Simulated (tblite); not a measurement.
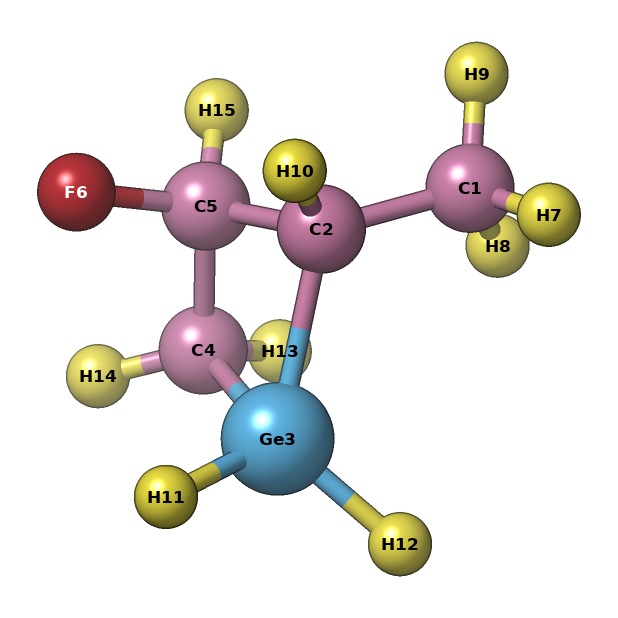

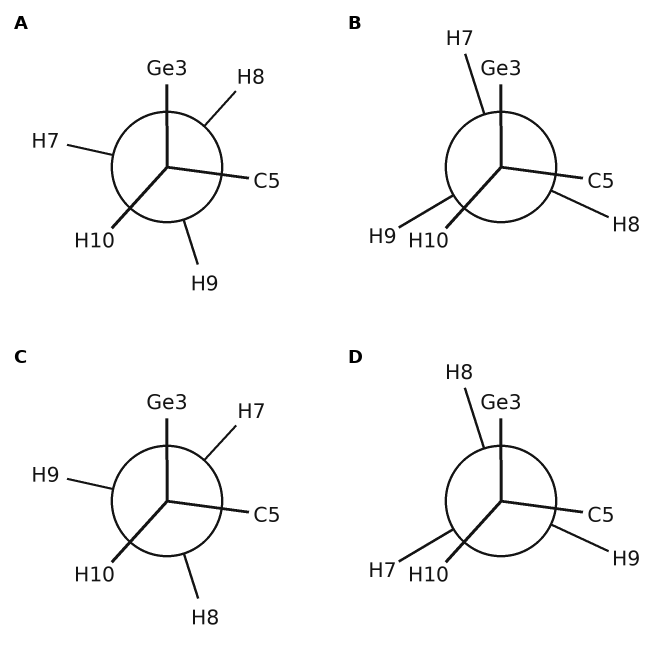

Depth is shown by fading: the farther an atom, the more it takes the colour of the background. Bonds that would overlap in a projection are set slightly apart. The geometry was computed by an optimisation with GFN2-xTB. A GFN2-xTB frequency run at this geometry shows a minimum.

### Which Newman projection shows the view along C2–C1, with C2 in front?

A. The torsion angle Ge3–C2–C1–H7 is −77°, synclinal (gauche).

Timing: the GFN2-xTB harmonic vibrations run behind this (15 atoms in its input) took 0.66 s of wall time on one thread of Arm Neoverse N1, with a peak memory of 0.18 GiB. The host was shared with other jobs.
